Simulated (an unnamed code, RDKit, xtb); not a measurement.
# C3H4CaLi: from the formula to a structure, part 2 of 2

Task: start from the formula C3H4CaLi (odd number of electrons), draw up candidate structures, narrow them down in stages, and characterise the one that lies lowest at 298.15 K.

xtb, the unnamed code and PySCF; isolated molecules.

## Step 8: Harmonic analysis of the finalists

The lowest few in one piece go on as finalists. Harmonic vibrations at PBE0-D3(BJ)/def2-SVP test each finalist and give the zero-point energy and the thermal terms. The first, c006ar:

input.yaml reads:

```yaml
basis:
  gaussian:
    orbitals: def2-SVP
crystal:
  periodic: [false, false, false]
  atoms:
    - {symbol: C, position_ang: [-0.046602, -0.071981, 0.137272]}
    - {symbol: C, position_ang: [0.892656, 0.604816, 0.915450]}
    - {symbol: C, position_ang: [-1.377507, 0.419906, -0.038298]}
    - {symbol: Ca, position_ang: [-0.828082, 0.418829, 2.545477]}
    - {symbol: Li, position_ang: [0.133242, 1.898683, -0.368934]}
    - {symbol: H, position_ang: [0.149562, -1.037022, -0.363989]}
    - {symbol: H, position_ang: [1.886708, 0.135094, 0.974974]}
    - {symbol: H, position_ang: [-2.134638, -0.091251, -0.634691]}
    - {symbol: H, position_ang: [-1.682655, 1.414934, 0.349523]}
magnetization:
  spin_polarized: true
  initial_magnetization: 1
hamiltonian:
  xc: {name: PBE0}
  dispersion: d3bj
scf:
  lower_state_search: off
phonons: {}
```

Started as:

```console
$ dft run input.yaml --threads 2 --pin off --max-ram 4350MiB --events-out events.jsonl --progress --plain --runs-dir runs
```

The log of the run (excerpt; [...] marks lines left out):

```text
Warning: RAYON_NUM_THREADS=2 ignored (pool sized by the plan → 2); use --threads N
Functional definition: PBE0
  name "PBE0"
[...]
1168 factors; integrals over basis functions are off by at most 3.9e-4 eV
[...]
mean field -21803.53673196 eV, -801.2651959315 hartree, gradient 8.0e-6 eV, S^2 0.750474; 0 other end points of the search recorded, 0 dependent functions left out
[...]
Atom 7 at    -2.134638    -0.091251    -0.634691 Å, force     0.000248     0.000155     0.000354 eV/Å
Atom 8 at    -1.682655     1.414934     0.349523 Å, force     0.000175     0.000091     0.000248 eV/Å
Dipole moment:    -0.042802     0.470301    -0.570568 e Å
Vibrations: 205.83 209.72 357.35 370.83 473.42 563.99 577.04 600.74 642.01 782.88 952.44 1016.17 1025.40 1189.42 1242.61 1428.18 1488.68 3007.22 3063.63 3129.86 3256.47 cm⁻¹, zero-point energy 1.585999 eV
Checks for a lower state left out: stability, starts, cluster_reference, orbital_swaps, neighbouring_geometries, increment
```

Wall time 2.6 min (2 threads of Arm Neoverse V1, shared host).

## Step 9: Zero-point energy and free-energy terms

At 298.15 K and 1 atm, ideal gas, rigid rotor and harmonic oscillator:

```csv
label,SMILES,spin,point group,lowest mode (cm⁻¹),zero-point (kcal/mol),G − E (kcal/mol)
c006ar,[CH2]1[Li]2[CH]3[Ca][CH]123 ‡,doublet,C1,206,36.6,17.7
c017ar,[H]1[Li][CH][C]2[CH2][Ca]12 ‡,doublet,C1,50,32.3,12.1
c007ar,[Li]12[CH2]3[Ca]4[CH2]1[C]234 ‡,doublet,Cs,25,35.4,15.3
```

Chiral structures get −RT ln 2 for their mirror image.

‡ marks the bonded skeleton alone, with all bonds drawn single: no Lewis structure was assigned that passes a check against the bond lengths.

## Step 10: Energies at the top level

Single points at CCSD(T)/def2-SVP + MP2/def2-TZVPP - MP2/def2-SVP on the refined geometries decide the order.

c006ar, CCSD(T)/def2-SVP:

input.yaml: that of step 8 with these lines changed.

```diff
@@ -1,4 +1 @@
-basis:
-  gaussian:
-    orbitals: def2-SVP
 crystal:
@@ -15,10 +12,7 @@
     - {symbol: H, position_ang: [-1.682655, 1.414934, 0.349523]}
-magnetization:
-  spin_polarized: true
-  initial_magnetization: 1
-hamiltonian:
-  xc: {name: PBE0}
-  dispersion: d3bj
-scf:
-  lower_state_search: off
-phonons: {}
+basis:
+  gaussian: {orbitals: def2-SVP}
+correlation: {method: ccsd_t, frozen_orbitals: {C: 1, H: 0, Ca: 5, Li: 0}}
+magnetization: {spin_polarized: true, initial_magnetization: 1}
+total_charge: 0
+scf: {omitted_lower_state_checks: [cluster_reference]}
```

Started as:

```console
$ dft run input.yaml --threads 2 --pin off --max-ram 4350MiB --events-out events.jsonl --progress --plain --runs-dir runs
```

The log of the run (excerpt; [...] marks lines left out):

```text
Warning: RAYON_NUM_THREADS=2 ignored (pool sized by the plan → 2); use --threads N
Functional definition: HF
  name "HF"
[...]
1052 factors; integrals over basis functions are off by at most 1.1e-3 eV
[...]
mean field -21766.51490404 eV, -799.9046688496 hartree, gradient 2.4e-6 eV, S^2 0.751471; 3 other end points of the search recorded, 0 dependent functions left out
8 core orbitals not correlated: weight in the atoms' cores, before any rotation towards them, 1.000 or more for the frozen orbitals, at most 0.000 for the correlated occupied ones
reference -21766.51490404 eV, -799.9046688496 hartree; 15, 14 occupied and 72, 73 virtual orbitals, 1052 factors
second order -14.92280336 eV of doubles, -0.00000000 eV of singles
cycle   1  -15.41106395 eV  change   -4.9e-1 eV  update   9.6e-2
[...]
cycle  12  -15.89463673 eV  change    5.2e-6 eV  update   1.1e-5
perturbative correction -0.58354538 eV, -0.0214448970 hartree
Total energy: -21782.99308614 eV, -800.5102308728 hartree
Checks for a lower state left out: cluster_reference
```

Wall time 28 s (2 threads of Arm Neoverse V1, shared host); peak memory 0.81 GiB.

## Step 11: c006ar at MP2/def2-TZVPP

input.yaml: that of step 10 with these lines changed.

```diff
@@ -13,6 +13,4 @@
 basis:
-  gaussian: {orbitals: def2-SVP}
-correlation: {method: ccsd_t, frozen_orbitals: {C: 1, H: 0, Ca: 5, Li: 0}}
+  gaussian: {orbitals: def2-TZVPP}
 magnetization: {spin_polarized: true, initial_magnetization: 1}
-total_charge: 0
-scf: {omitted_lower_state_checks: [cluster_reference]}
+correlation: {method: mp2, frozen_orbitals: {C: 1, H: 0, Ca: 5, Li: 0}}
```

Started as:

```console
$ dft run input.yaml --threads 2 --pin off --max-ram 4350MiB --events-out events.jsonl --progress --plain --runs-dir runs
```

The log of the run (excerpt; [...] marks lines left out):

```text
Warning: RAYON_NUM_THREADS=2 ignored (pool sized by the plan → 2); use --threads N
[... 2 set-up lines as earlier in the session ...]
[...]
1411 factors; integrals over basis functions are off by at most 8.3e-4 eV
[...]
mean field -21772.54125116 eV, -800.1261330217 hartree, gradient 6.3e-6 eV, S^2 0.751415; 4 other end points of the search recorded, 0 dependent functions left out
8 core orbitals not correlated: weight in the atoms' cores, before any rotation towards them, 1.000 or more for the frozen orbitals, at most 0.000 for the correlated occupied ones
reference -21772.54125116 eV, -800.1261330217 hartree; 15, 14 occupied and 181, 182 virtual orbitals, 1411 factors
second order -20.52021725 eV of doubles, -0.00000000 eV of singles
Total energy: -21793.06146841 eV, -800.8802370966 hartree
```

Wall time 17 s (2 threads of Arm Neoverse V1, shared host); peak memory 0.56 GiB.

## Step 12: c017ar at CCSD(T)/def2-SVP

input.yaml reads:

```yaml
crystal:
  periodic: [false, false, false]
  atoms:
    - symbol: C
      position_ang: [-0.029239, -0.732089, -1.196208]
    - symbol: C
      position_ang: [0.827518, -0.889132, -0.237219]
    - symbol: C
      position_ang: [1.416532, -1.284888, 0.899708]
    - symbol: Ca
      position_ang: [-1.103385, -2.474806, 0.483195]
    - symbol: Li
      position_ang: [-1.755586, 0.201313, -0.439658]
    - symbol: H
      position_ang: [0.282537, -0.423183, -2.202837]
    - symbol: H
      position_ang: [-2.429948, -0.789710, 0.749225]
    - symbol: H
      position_ang: [1.665165, -0.579083, 1.697693]
    - symbol: H
      position_ang: [1.880945, -2.278158, 0.960146]
basis:
  gaussian:
    orbitals: def2-SVP
magnetization:
  spin_polarized: true
  initial_magnetization: 1
correlation:
  method: ccsd_t
  frozen_orbitals: {C: 1, H: 0, Ca: 5, Li: 0}
scf:
  omitted_lower_state_checks: [cluster_reference]
```

Started as:

```console
$ dft run input.yaml --threads 2 --pin off --max-ram 4350MiB --events-out events.jsonl --progress --plain --runs-dir runs
```

The log of the run (excerpt; [...] marks lines left out):

```text
Warning: RAYON_NUM_THREADS=2 ignored (pool sized by the plan → 2); use --threads N
[... 2 set-up lines as earlier in the session ...]
[...]
1048 factors; integrals over basis functions are off by at most 1.1e-3 eV
[...]
mean field -21766.53806786 eV, -799.9055201045 hartree, gradient 4.1e-6 eV, S^2 0.753328; 6 other end points of the search recorded, 0 dependent functions left out
8 core orbitals not correlated: weight in the atoms' cores, before any rotation towards them, 1.000 or more for the frozen orbitals, at most 0.000 for the correlated occupied ones
reference -21766.53806786 eV, -799.9055201045 hartree; 15, 14 occupied and 72, 73 virtual orbitals, 1048 factors
second order -14.54433201 eV of doubles, -0.00000000 eV of singles
cycle   1  -15.11276222 eV  change   -5.7e-1 eV  update   1.0e-1
[...]
cycle  12  -15.65788314 eV  change    9.2e-6 eV  update   1.2e-5
perturbative correction -0.57917534 eV, -0.0212843013 hartree
Total energy: -21782.77512635 eV, -800.5022209980 hartree
Checks for a lower state left out: cluster_reference
```

Run time: 28 s. Hardware: 2 threads of Arm Neoverse V1, shared host; peak memory 0.81 GiB.

## Step 13: Putting it together

Energies in kcal/mol from c006ar; G adds the thermal terms to the CCSD(T)/def2-SVP + MP2/def2-TZVPP - MP2/def2-SVP energy.

```csv
label,SMILES,spin,PBE0-D3(BJ)/def2-SVP,HF/def2-SVP,MP2/def2-SVP,CCSD(T)/def2-SVP + MP2/def2-TZVPP - MP2/def2-SVP,G,share at equilibrium,T1
c006ar,[CH2]1[Li]2[CH]3[Ca][CH]123 ‡,doublet,0.0,0.0,0.0,0.0,0.0,90.4 %,0.016
c017ar,[H]1[Li][CH][C]2[CH2][Ca]12 ‡,doublet,10.6,-0.5,8.2,6.8,1.3,9.6 %,0.017
c007ar,[Li]12[CH2]3[Ca]4[CH2]1[C]234 ‡,doublet,11.0,9.3,12.3,11.6,9.2,< 0.1 %,0.017
```

‡ marks the bonded skeleton alone, with all bonds drawn single: no Lewis structure was assigned that passes a check against the bond lengths.

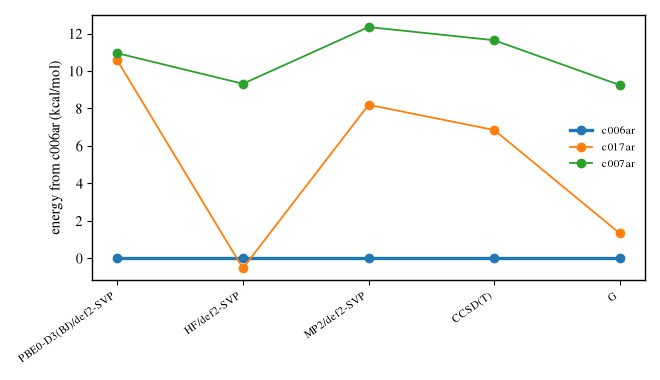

The finalists at each level, measured from c006ar.

Lowest found: c006ar, `[CH2]1[Li]2[CH]3[Ca][CH]123` ‡, a doublet of point group C1. Bond lengths: C1–C2 1.395 Å, C1–C3 1.430 Å, C1–Ca4 2.579 Å, C2–Ca4 2.378 Å, C3–Ca4 2.642 Å, C1–Li5 2.043 Å, C2–Li5 1.975 Å, C3–Li5 2.140 Å, C1–H6 1.105 Å, C2–H7 1.101 Å, C3–H8 1.091 Å, C3–H9 1.111 Å. Some angles: C1–C2–Ca4 81.8°, C1–C2–Li5 72.3°, Ca4–C2–Li5 102.6°, C2–C1–C3 121.9°, C2–C1–Ca4 65.8°, C2–C1–Li5 67.1°, C3–C1–Ca4 76.5°, C3–C1–Li5 73.7°, Ca4–C1–Li5 94.3°, C1–C3–Ca4 71.7°.

```xyz
9

C    -0.0466   -0.0720    0.1373
C     0.8927    0.6048    0.9154
C    -1.3775    0.4199   -0.0383
Ca   -0.8281    0.4188    2.5455
Li    0.1332    1.8987   -0.3689
H     0.1496   -1.0370   -0.3640
H     1.8867    0.1351    0.9750
H    -2.1346   -0.0913   -0.6347
H    -1.6827    1.4149    0.3495
```

‡ marks the bonded skeleton alone, with all bonds drawn single: no Lewis structure was assigned that passes a check against the bond lengths.

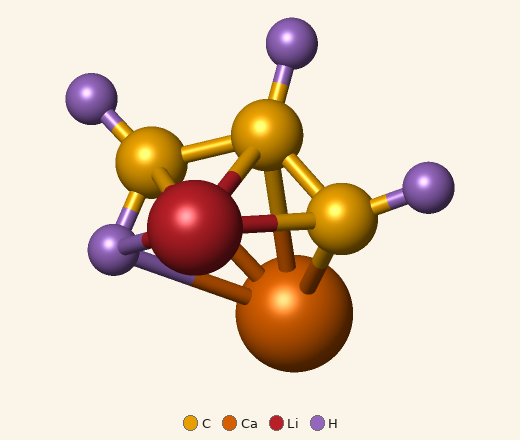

The lowest structure found, seen from a chosen angle (carbon amber, calcium orange, lithium red, hydrogen purple).

## Step 14: Density, orbitals and dipole (PBE0/def2-TZVPD)

input.yaml reads:

```yaml
crystal:
  periodic: [false, false, false]
  atoms:
    - symbol: C
      position_ang: [-0.046602, -0.071981, 0.137272]
    - symbol: C
      position_ang: [0.892656, 0.604816, 0.915450]
    - symbol: C
      position_ang: [-1.377507, 0.419906, -0.038298]
    - symbol: Ca
      position_ang: [-0.828082, 0.418829, 2.545477]
    - symbol: Li
      position_ang: [0.133242, 1.898683, -0.368934]
    - symbol: H
      position_ang: [0.149562, -1.037022, -0.363989]
    - symbol: H
      position_ang: [1.886708, 0.135094, 0.974974]
    - symbol: H
      position_ang: [-2.134638, -0.091251, -0.634691]
    - symbol: H
      position_ang: [-1.682655, 1.414934, 0.349523]
basis:
  gaussian: {orbitals: def2-TZVPD}
magnetization: {spin_polarized: true, initial_magnetization: 1}
output: {forces: true, orbitals: {seedname: orbitals}}
hamiltonian: {xc: {name: PBE0}}
```

Started as:

```console
$ dft run input.yaml --threads 2 --pin off --max-ram 4350MiB --events-out events.jsonl --progress --plain --runs-dir runs
```

The log of the run (excerpt; [...] marks lines left out):

```text
Warning: RAYON_NUM_THREADS=2 ignored (pool sized by the plan → 2); use --threads N
[... 2 set-up lines as earlier in the session ...]
[...]
1290 factors; their error is unknown
[...]
mean field -21809.46484778 eV, -801.4830501697 hartree, gradient 4.2e-5 eV, S^2 0.750485; 0 other end points of the search recorded, 0 dependent functions left out
[...]
reference -21809.46490029 eV, -801.4830520995 hartree; 23, 22 occupied and 177, 178 virtual orbitals, 1290 factors
[...]
Atom 4 at     0.133242     1.898683    -0.368934 Å, force     0.016153    -0.000588     0.003036 eV/Å
Atom 5 at     0.149562    -1.037022    -0.363989 Å, force    -0.046493     0.261056     0.136721 eV/Å
Atom 6 at     1.886708     0.135094     0.974974 Å, force    -0.275577     0.111382    -0.033922 eV/Å
Atom 7 at    -2.134638    -0.091251    -0.634691 Å, force     0.253624     0.170362     0.191227 eV/Å
Atom 8 at    -1.682655     1.414934     0.349523 Å, force     0.071653    -0.244004    -0.086631 eV/Å
Dipole moment:     0.021685     0.419612    -0.626874 e Å
```

It took 14 s on 2 threads of Arm Neoverse V1, shared host; peak memory 0.65 GiB.

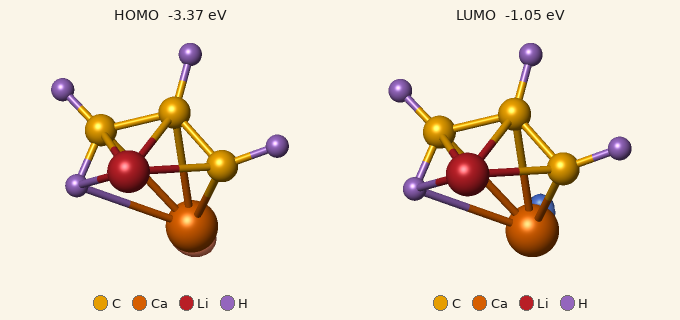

Frontier orbitals of this run (spin up), surfaces at ±0.2 Å^-3/2.

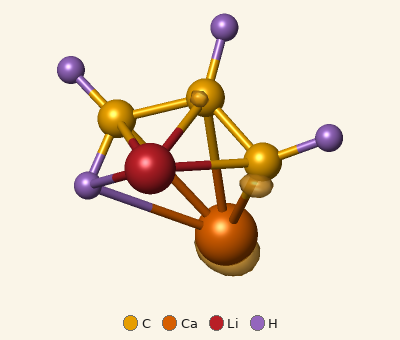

Spin density, surfaces at ±0.03 e/Å³.

## Step 15: Frequencies after a tight-binding relaxation (GFN2-xTB)

start.xyz reads:

```xyz
9
c006ar
C     -0.046602    -0.071981     0.137272
C      0.892656     0.604816     0.915450
C     -1.377507     0.419906    -0.038298
Ca    -0.828082     0.418829     2.545477
Li     0.133242     1.898683    -0.368934
H      0.149562    -1.037022    -0.363989
H      1.886708     0.135094     0.974974
H     -2.134638    -0.091251    -0.634691
H     -1.682655     1.414934     0.349523
```

Started as:

```console
$ xtb start.xyz --gfn 2 --ohess tight --uhf 1
```

The log of the run (excerpt; [...] marks lines left out):

```text
[...]
         ::                     SUMMARY                     ::
         :::::::::::::::::::::::::::::::::::::::::::::::::::::
         :: total energy              -9.055163755818 Eh    ::
         :: gradient norm              0.000202564626 Eh/a0 ::
         :: HOMO-LUMO gap              1.170721840204 eV    ::
         ::.................................................::
         :: SCC energy                -9.196971906023 Eh    ::
         :: -> isotropic ES            0.050050653087 Eh    ::
         :: -> anisotropic ES          0.001109351600 Eh    ::
         :: -> anisotropic XC          0.001864651707 Eh    ::
         :: -> dispersion             -0.004599185832 Eh    ::
         :: repulsion energy           0.141808150205 Eh    ::
         :: add. restraining           0.000000000000 Eh    ::
         :: total charge               0.000000000000 e     ::
         :::::::::::::::::::::::::::::::::::::::::::::::::::::
[...]
          | TOTAL ENERGY               -9.055163755797 Eh   |
          | TOTAL ENTHALPY             -8.993939121155 Eh   |
          | TOTAL FREE ENERGY          -9.032302319551 Eh   |
          | GRADIENT NORM               0.000202608004 Eh/α |
[...]
```

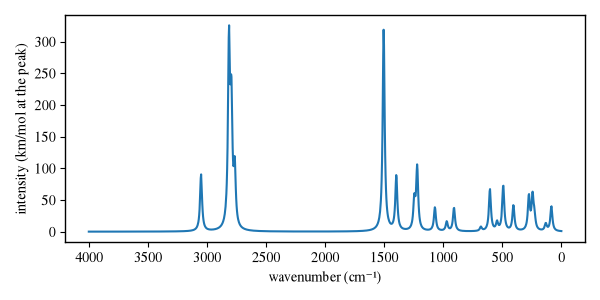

Harmonic infrared spectrum, unscaled, lines broadened by 10 cm⁻¹.

## Step 16: The cation at the same geometry (PBE0/def2-TZVPD)

input.yaml reads:

```yaml
crystal:
  periodic: [false, false, false]
  atoms:
    - {symbol: C, position_ang: [-0.046602, -0.071981, 0.137272]}
    - {symbol: C, position_ang: [0.892656, 0.604816, 0.915450]}
    - {symbol: C, position_ang: [-1.377507, 0.419906, -0.038298]}
    - {symbol: Ca, position_ang: [-0.828082, 0.418829, 2.545477]}
    - {symbol: Li, position_ang: [0.133242, 1.898683, -0.368934]}
    - {symbol: H, position_ang: [0.149562, -1.037022, -0.363989]}
    - {symbol: H, position_ang: [1.886708, 0.135094, 0.974974]}
    - {symbol: H, position_ang: [-2.134638, -0.091251, -0.634691]}
    - {symbol: H, position_ang: [-1.682655, 1.414934, 0.349523]}
basis:
  gaussian:
    orbitals: def2-TZVPD
total_charge: 1
hamiltonian:
  xc: {name: PBE0}
```

Started as:

```console
$ dft run input.yaml --threads 2 --pin off --max-ram 4350MiB --events-out events.jsonl --progress --plain --runs-dir runs
```

The log of the run (excerpt; [...] marks lines left out):

```text
Warning: RAYON_NUM_THREADS=2 ignored (pool sized by the plan → 2); use --threads N
[... 2 set-up lines as earlier in the session ...]
[...]
1290 factors; their error is unknown
[...]
mean field -21804.69522633 eV, -801.3077698144 hartree, gradient 5.3e-5 eV, S^2 0.000000; 0 other end points of the search recorded, 0 dependent functions left out
reference -21804.69528494 eV, -801.3077719683 hartree; 22, 22 occupied and 178, 178 virtual orbitals, 1290 factors
Total energy: -21804.69528494 eV, -801.3077719683 hartree
```

It took 4.8 s on 2 threads of Arm Neoverse V1, shared host.

Difference from the parent: 4.77 eV. Only this spin of the product was run; a higher spin can lie lower.

## Step 17: The anion at the same geometry (PBE0/def2-TZVPD)

input.yaml: that of step 16 with these lines changed.

```diff
@@ -15,4 +15,6 @@
     orbitals: def2-TZVPD
-total_charge: 1
+total_charge: -1
 hamiltonian:
-  xc: {name: PBE0}
+  xc: pbe0
+scf:
+  lower_state_search: "off"
```

Started as:

```console
$ dft run input.yaml --threads 2 --pin off --max-ram 4350MiB --events-out events.jsonl --progress --plain --runs-dir runs
```

The log of the run (excerpt; [...] marks lines left out):

```text
Warning: RAYON_NUM_THREADS=2 ignored (pool sized by the plan → 2); use --threads N
[... 2 set-up lines as earlier in the session ...]
[...]
1290 factors; their error is unknown
[...]
mean field -21809.76840952 eV, -801.4942058578 hartree, gradient 2.9e-6 eV, S^2 0.000000; 0 other end points of the search recorded, 0 dependent functions left out
reference -21809.76845325 eV, -801.4942074651 hartree; 23, 23 occupied and 177, 177 virtual orbitals, 1290 factors
Total energy: -21809.76845325 eV, -801.4942074651 hartree
Checks for a lower state left out: stability, starts, cluster_reference, orbital_swaps, neighbouring_geometries, increment
```

Wall time 3.9 s (2 threads of Arm Neoverse V1, shared host).

Parent less the species with the added electron: 0.30 eV.

## Step 18: The quartet at the same geometry (PBE0/def2-TZVPD)

input.yaml: that of step 17 with these lines changed.

```diff
@@ -1 +1,4 @@
+basis:
+  gaussian:
+    orbitals: def2-TZVPD
 crystal:
@@ -12,9 +15,6 @@
     - {symbol: H, position_ang: [-1.682655, 1.414934, 0.349523]}
-basis:
-  gaussian:
-    orbitals: def2-TZVPD
-total_charge: -1
+magnetization:
+  spin_polarized: true
+  initial_magnetization: 3
 hamiltonian:
   xc: pbe0
-scf:
-  lower_state_search: "off"
```

Started as:

```console
$ dft run input.yaml --threads 2 --pin off --max-ram 4350MiB --events-out events.jsonl --progress --plain --runs-dir runs
```

The log of the run (excerpt; [...] marks lines left out):

```text
Warning: RAYON_NUM_THREADS=2 ignored (pool sized by the plan → 2); use --threads N
[... 2 set-up lines as earlier in the session ...]
[...]
1290 factors; their error is unknown
[...]
mean field -21806.94779780 eV, -801.3905502892 hartree, gradient 7.5e-6 eV, S^2 3.762890; 8 other end points of the search recorded, 0 dependent functions left out
reference -21806.94784802 eV, -801.3905521345 hartree; 24, 21 occupied and 176, 179 virtual orbitals, 1290 factors
Total energy: -21806.94784802 eV, -801.3905521345 hartree
```

Run time: 25 s. Hardware: 2 threads of Arm Neoverse V1, shared host; peak memory 0.71 GiB.

It lies 2.52 eV above the doublet.

## Step 19: Results

What follows sums up all 2 parts.

```
                                                       quantity                                                                                 value
                                         lowest structure found                                            [CH2]1[Li]2[CH]3[Ca][CH]123 ‡, doublet, C1
                                                  next finalist                      [H]1[Li][CH][C]2[CH2][Ca]12 ‡, doublet, 1.3 kcal/mol higher in G
                      share at equilibrium, among the finalists                                                                                90.4 %
                                                         funnel  226 starts, 95 minima at GFN2-xTB, 16 screening runs, 4 rescued, 3 relaxed, 3 ranked
harmonic wavenumbers, lowest and highest (PBE0-D3(BJ)/def2-SVP)                                                                     206 and 3256 cm⁻¹
                            rotational constants, same geometry                                                          0.2469, 0.1089, 0.09268 cm⁻¹
                                dipole moment (PBE0/def2-TZVPD)                                                                                3.62 D
           HOMO energy (highest over α and β) (PBE0/def2-TZVPD)                                                                              -3.37 eV
            LUMO energy (lowest over α and β) (PBE0/def2-TZVPD)                                                                              -1.28 eV
             vertical ionisation energy (to the singlet cation)                                                                               4.77 eV
                                     vertical electron affinity                                                                               0.30 eV
                                  vertical quartet less doublet                                                                              +2.52 eV
```

What this shows: The search ends on `[CH2]1[Li]2[CH]3[Ca][CH]123` ‡. Its margin of 1.3 kcal/mol is inside the likely error of CCSD(T)/def2-SVP + MP2/def2-TZVPP - MP2/def2-SVP with harmonic terms (about 1.5 kcal/mol), so the order of the first two is not settled. PBE0-D3(BJ)/def2-SVP and MP2/def2-SVP already put its bonding pattern lowest among the structures in one piece; HF/def2-SVP favours the doublet [H]1[Li][CH][C]2[CH2][Ca]12 ‡. 19 minima inside the window were never screened. Lowest found is not proven lowest: the search is finite, and each finalist counts with one conformer. Patterns outside the rules of the enumeration were met only by chance.

‡ marks the bonded skeleton alone, with all bonds drawn single: no Lewis structure was assigned that passes a check against the bond lengths.
